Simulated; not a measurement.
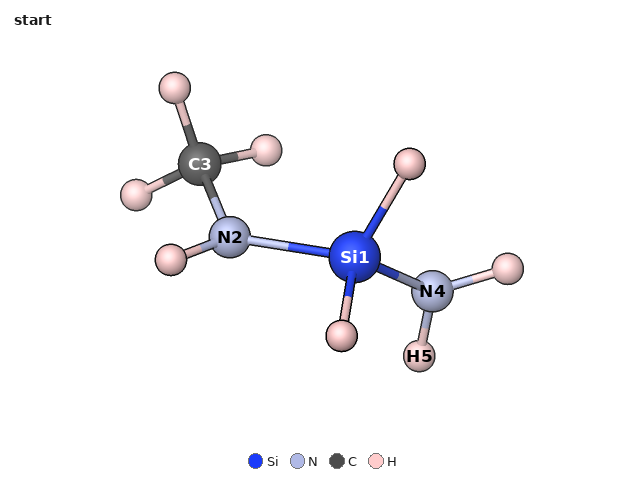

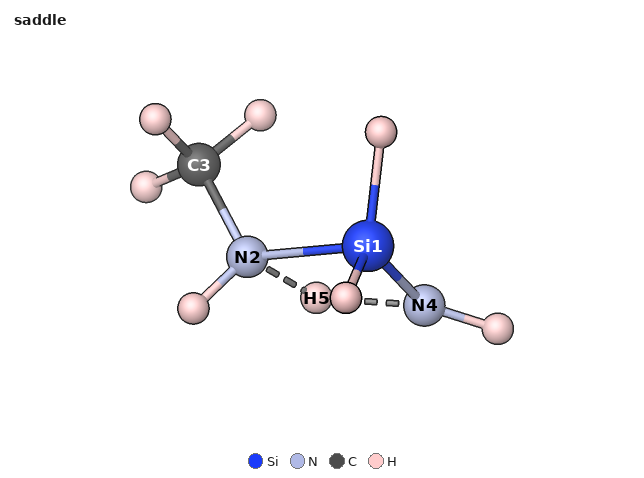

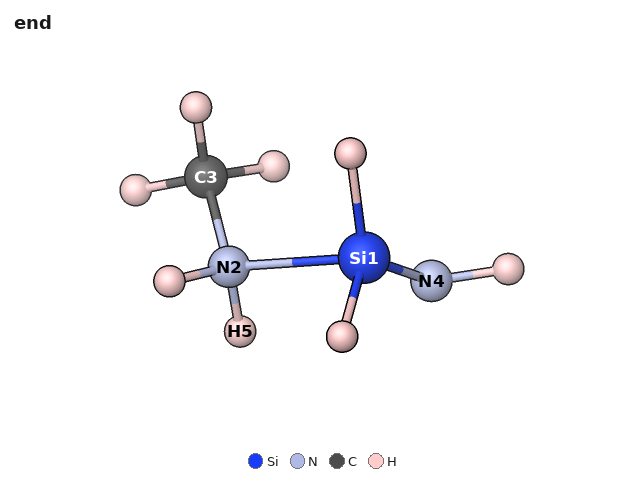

A saddle point and the two end points reached downhill from it. Broken sticks mark bonds that form or break. The species is neutral and a spin singlet. Geometries: PBE0-D4/def2-TZVP; all other levels are single points on them, and energies count from the start as drawn. Program: an electronic-structure code. In CBS estimates cores are frozen, and CCSD(T) − MP2 is taken in the smaller basis.

**Which bonds form and which break from start to end?**

Formed: N2–H5; broken: N4–H5. At the saddle point N2···H5 is 1.21 Å, N4···H5 is 1.44 Å.

Give the electronic barrier and the reaction energy from start to end in kcal/mol (no zero-point energy) with CCSD(T)/CBS (MP2 limit from def2-TZVPP and def2-QZVPP plus CCSD(T) − MP2); B97M-V/def2-TZVPP; r2SCAN-D4/def2-TZVPP; r2SCAN0-D4/def2-TZVPP; PBE-QIDH (frozen core)/def2-TZVPP; RHF-CCSD(T) (frozen core)/def2-TZVPP.

| level | barrier | reaction energy |
| --- | --- | --- |
| CCSD(T)/CBS (MP2 limit from def2-TZVPP and def2-QZVPP plus CCSD(T) − MP2) | 50.7 | +43.0 |
| B97M-V/def2-TZVPP | 51.3 | +42.9 |
| r2SCAN-D4/def2-TZVPP | 48.0 | +42.6 |
| r2SCAN0-D4/def2-TZVPP | 51.0 | +44.8 |
| PBE-QIDH (frozen core)/def2-TZVPP | 51.0 | +44.8 |
| RHF-CCSD(T) (frozen core)/def2-TZVPP | 50.8 | +43.2 |

Time and hardware: 15 of the runs behind this (inputs of 12 atoms) took 3.5 s to 1.7 min of wall time each (median 4.6 s), on 4 threads (processor not recorded). For example: r2SCAN-D4/def2-TZVPP (3 runs), 3.5 to 3.7 s each; r2SCAN0-D4/def2-TZVPP (3 runs), 3.8 to 4.2 s each; B97M-V/def2-TZVPP (3 runs), 8 s each; CCSD(T)/def2-TZVPP (3 runs), 97 s to 1.7 min each. This isn't a like-for-like benchmark. The program was a development build.
